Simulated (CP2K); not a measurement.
# UPBE/DZVP-MOLOPT-SR-GTH (core potential) run of GaSiH4O (SMILES [SiH3][O][GaH])

What is the vertical ionisation energy of GaSiH4O at UPBE/DZVP-MOLOPT-SR-GTH (core potential)? 

Program for the calculation: CP2K 2026.2.

1 further run of the same task is left out (set aside as unsound or not needed).

## Step 1: The system as given

GaSiH4O has 7 atoms, charge 0, and is taken as a doublet. As SMILES, `[SiH3][O][GaH]`. The shape is that of a PBE0-D4/def2-TZVP optimisation. This is one conformer, not always the lowest.

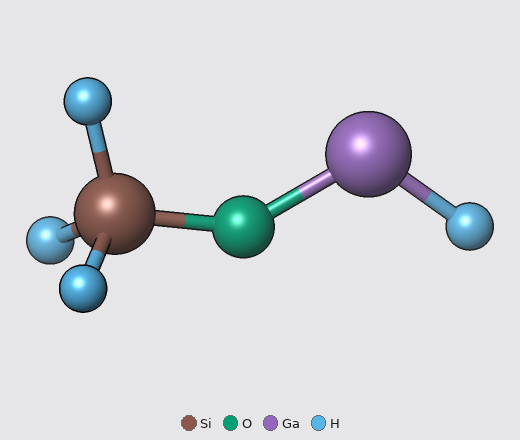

The structure, seen from a chosen angle (silicon brown, oxygen teal, gallium purple, hydrogen blue).

## Step 2: The energy at UPBE/DZVP-MOLOPT-SR-GTH (core potential)

The input, mol.inp:

```
&GLOBAL
    PROJECT_NAME mol
    RUN_TYPE ENERGY
    PRINT_LEVEL MEDIUM
&END

&FORCE_EVAL
    METHOD QS
    &DFT
        BASIS_SET_FILE_NAME BASIS_MOLOPT
        POTENTIAL_FILE_NAME GTH_POTENTIALS
        CHARGE 0
        MULTIPLICITY 2
        SPIN_POLARIZED T
        &QS
            METHOD GPW
            EPS_DEFAULT 1.0E-10
        &END
        &MGRID
            CUTOFF 400
            REL_CUTOFF 50
            NGRIDS 4
        &END
        &POISSON
            PERIODIC NONE
            POISSON_SOLVER MULTIPOLE
        &END
        &SCF
            SCF_GUESS ATOMIC
            EPS_SCF 1.0E-06
            MAX_SCF 30
            &OT ON
                MINIMIZER CG
                PRECONDITIONER FULL_ALL
            &END
            &OUTER_SCF
                EPS_SCF 1.0E-06
                MAX_SCF 5
            &END
        &END
        &XC
            &XC_FUNCTIONAL PBE
            &END
        &END
        &PRINT
            &MOMENTS
                PERIODIC F
                REFERENCE COM
                MAX_MOMENT 1
            &END
            &MO_CUBES
                NLUMO 1
                NHOMO -1
                WRITE_CUBE F
            &END
            &HIRSHFELD OFF
            &END
        &END
    &END
    &SUBSYS
        &CELL
            ABC [angstrom] 11.6 10.5 9.6
            PERIODIC NONE
        &END
        &COORD
            Si     4.681650     6.003950     4.726200
            O      5.870450     5.051850     5.311100
            Ga     7.561050     4.531450     5.018500
            H      3.489750     5.178950     4.392000
            H      5.115050     6.724650     3.494900
            H      4.293050     7.013750     5.747000
            H      8.110250     3.486250     6.105100
        &END
        &KIND Si
            BASIS_SET DZVP-MOLOPT-SR-GTH-q4
            POTENTIAL GTH-PBE-q4
        &END
        &KIND O
            BASIS_SET DZVP-MOLOPT-SR-GTH-q6
            POTENTIAL GTH-PBE-q6
        &END
        &KIND Ga
            BASIS_SET DZVP-MOLOPT-SR-GTH-q13
            POTENTIAL GTH-PBE-q13
        &END
        &KIND H
            BASIS_SET DZVP-MOLOPT-SR-GTH-q1
            POTENTIAL GTH-PBE-q1
        &END
    &END
&END
```

Command:

```sh
$ OMP_NUM_THREADS=1 cp2k.psmp -i mol.inp -o mol.out
```

Standard output:

```text
CP2K| version string:                                       CP2K version 2026.2
[...]
 GLOBAL| Method name                                                        CP2K
[...]
 GLOBAL| Run type                                                         ENERGY
[...]
 DFT| Spin unrestricted (spin-polarized) Kohn-Sham calculation               UKS
 DFT| Multiplicity                                                             2
[...]
 DFT| Charge                                                                   0
[...]
 FUNCTIONAL| PBE:
 QS| Method:                                                                 GPW
[...]
 QS| Density cutoff [a.u.]:                                                200.0
[...]
 QS| Relative density cutoff [a.u.]:                                        25.0
[...]
                             - Atoms:                                          7
[...]
                             - Spherical basis functions:                     71
[...]
 Number of electrons:                                                         14
[...]
     1 OT CG       0.15E+00    2.0     0.11152509       -94.6295382185 -9.46E+01
[...]
     1 OT CG       0.15E+00    4.5     0.00000068       -96.8541333745 -2.89E-10
  *** SCF run converged in     1 steps ***
[...]
  Overlap energy of the core charge distribution:               0.00000008941720
  Self energy of the core charge distribution:               -154.72001332177138
  Core Hamiltonian energy:                                     45.36994156673693
  Hartree energy:                                              28.78711124244618
  Exchange-correlation energy:                                -16.29117295133874
  Total energy:                                               -96.85413337450980
[...]
                     Mulliken Population Analysis
 #  Atom  Element  Kind  Atomic population (alpha,beta) Net charge  Spin moment
       1     Si       1         1.984077     1.981285     0.034638     0.002791
       2     O        2         3.263107     3.184649    -0.447755     0.078458
       3     Ga       3         6.785582     6.067129     0.147289     0.718453
       4     H        4         0.473009     0.472467     0.054523     0.000542
       5     H        4         0.475757     0.474309     0.049934     0.001448
       6     H        4         0.473205     0.472684     0.054111     0.000521
       7     H        4         0.545263     0.347477     0.107260     0.197786
 # Total charge and spin       14.000000    13.000000    -0.000000     1.000000
[...]
  Dipole moment [Debye]
    X=  0.1259597E+01 Y= -0.2950013E+00 Z= -0.3750397E+00  Total=      1.3469462
[...]
 HOMO - LUMO gap [eV] :    3.373786
 ENERGY| Total FORCE_EVAL ( QS ) energy [hartree]            -96.854133374509800
[...]
```

Wall time 1.8 min (1 thread of Arm Neoverse V2, shared host); peak memory 1.1 GiB.

## Step 3: The singlet cation

The input, molecule.xyz:

```xyz
7

Si    -0.907100     0.576700    -0.244500
O      0.281700    -0.375400     0.340400
Ga     1.972300    -0.895800     0.047800
H     -2.099000    -0.248300    -0.578700
H     -0.473700     1.297400    -1.475800
H     -1.295700     1.586500     0.776300
H      2.521500    -1.941000     1.134400
```

The input, run.inp:

```
&GLOBAL
 PROJECT_NAME run
 RUN_TYPE ENERGY
 PRINT_LEVEL MEDIUM
&END

&FORCE_EVAL
 METHOD QS
 &DFT
  BASIS_SET_FILE_NAME BASIS_MOLOPT
  POTENTIAL_FILE_NAME GTH_POTENTIALS
  CHARGE 1
  MULTIPLICITY 1
  # Quickstep
  &QS
   METHOD GPW
   EPS_DEFAULT 1.0E-10
  &END
  # real-space grids
  &MGRID
   CUTOFF 400
   REL_CUTOFF 50
   NGRIDS 4
  &END
  &POISSON
   PERIODIC NONE
   POISSON_SOLVER MULTIPOLE
  &END
  &SCF
   SCF_GUESS ATOMIC
   EPS_SCF 1.0E-06
   MAX_SCF 80
   ADDED_MOS 3
   &DIAGONALIZATION
    ALGORITHM STANDARD
   &END
   &MIXING
    METHOD PULAY_MIXING
    ALPHA 0.2
    NBUFFER 4
   &END
  &END
  # functional
  &XC
   &XC_FUNCTIONAL PBE
   &END
  &END
  &PRINT
   &MOMENTS
    PERIODIC F
    REFERENCE COM
    MAX_MOMENT 1
   &END
   &MO ON
    ENERGIES T
    OCCUPATION_NUMBERS T
    NDIGITS 6
    &EACH
     QS_SCF 0
    &END
    ADD_LAST NUMERIC
   &END
   &HIRSHFELD OFF
   &END
  &END
 &END
 &SUBSYS
  # box in angstrom
  &CELL
   ABC [angstrom] 11.6 10.5 9.6
   PERIODIC NONE
  &END
  &TOPOLOGY
   COORD_FILE_NAME molecule.xyz
   COORD_FILE_FORMAT XYZ
   &CENTER_COORDINATES
   &END
  &END
  &KIND Si
   BASIS_SET DZVP-MOLOPT-SR-GTH-q4
   POTENTIAL GTH-PBE-q4
  &END
  &KIND O
   BASIS_SET DZVP-MOLOPT-SR-GTH-q6
   POTENTIAL GTH-PBE-q6
  &END
  &KIND Ga
   BASIS_SET DZVP-MOLOPT-SR-GTH-q13
   POTENTIAL GTH-PBE-q13
  &END
  &KIND H
   BASIS_SET DZVP-MOLOPT-SR-GTH-q1
   POTENTIAL GTH-PBE-q1
  &END
 &END
&END
```

Command:

```sh
$ OMP_NUM_THREADS=1 cp2k.psmp -i run.inp -o run.out
```

Standard output:

```text
CP2K| version string:                                       CP2K version 2026.2
[...]
 GLOBAL| Method name                                                        CP2K
[...]
 GLOBAL| Run type                                                         ENERGY
[...]
 DFT| Spin restricted Kohn-Sham (RKS) calculation                            RKS
 DFT| Multiplicity                                                             1
[...]
 DFT| Charge                                                                   1
[...]
 FUNCTIONAL| PBE:
 QS| Method:                                                                 GPW
[...]
 QS| Density cutoff [a.u.]:                                                200.0
[...]
 QS| Relative density cutoff [a.u.]:                                        25.0
[...]
                             - Atoms:                                          7
[...]
                             - Spherical basis functions:                     71
[...]
 Number of electrons:                                                         26
[...]
     1 NoMix/Diag. 0.20E+00    1.2     0.98139520       -95.5441291976 -9.55E+01
[...]
    26 Pulay/Diag. 0.20E+00    1.4     0.00000052       -96.5552606240 -4.21E-06
  *** SCF run converged in    26 steps ***
[...]
  Overlap energy of the core charge distribution:               0.00000008941720
  Self energy of the core charge distribution:               -154.72001332177138
  Core Hamiltonian energy:                                     45.02330325234885
  Hartree energy:                                              29.13037751358374
  Exchange-correlation energy:                                -15.98892815762110
  Total energy:                                               -96.55526062404269
[...]
                     Mulliken Population Analysis
 #  Atom  Element  Kind  Atomic population                           Net charge
       1     Si       1          3.815905                              0.184095
       2     O        2          6.378237                             -0.378237
       3     Ga       3         12.216548                              0.783452
       4     H        4          0.923779                              0.076221
       5     H        4          0.929023                              0.070977
       6     H        4          0.923732                              0.076268
       7     H        4          0.812776                              0.187224
 # Total charge                             26.000000                  1.000000
[...]
  Dipole moment [Debye]
    X=  0.3213571E+01 Y= -0.8316088E+00 Z= -0.8044553E+00  Total=      3.4155173
 ENERGY| Total FORCE_EVAL ( QS ) energy [hartree]            -96.555260624042688
[...]
```

It took 37 s on 1 thread of Arm Neoverse V2, shared host; peak memory 1.2 GiB.

## Step 4: Outcome

Level: UPBE/DZVP-MOLOPT-SR-GTH (core potential).

```
                                           quantity         value
                      doublet GaSiH4O: total energy  -96.85413 Eh
                     doublet GaSiH4O: dipole moment        1.35 D
doublet GaSiH4O: HOMO energy (highest over α and β)      -4.99 eV
 doublet GaSiH4O: LUMO energy (lowest over α and β)      -3.72 eV
                              doublet GaSiH4O: ⟨S²⟩         0.753
                       singlet cation: total energy  -96.55526 Eh
                        singlet cation: HOMO energy     -12.10 eV
                        singlet cation: LUMO energy     -11.13 eV
                      singlet cation: HOMO–LUMO gap       0.96 eV
 vertical ionisation energy (to the singlet cation)      8.133 eV
```

The vertical ionisation energy comes to 8.13 eV (785 kJ/mol). Only the singlet of the ionised species was computed; a triplet could lie lower.
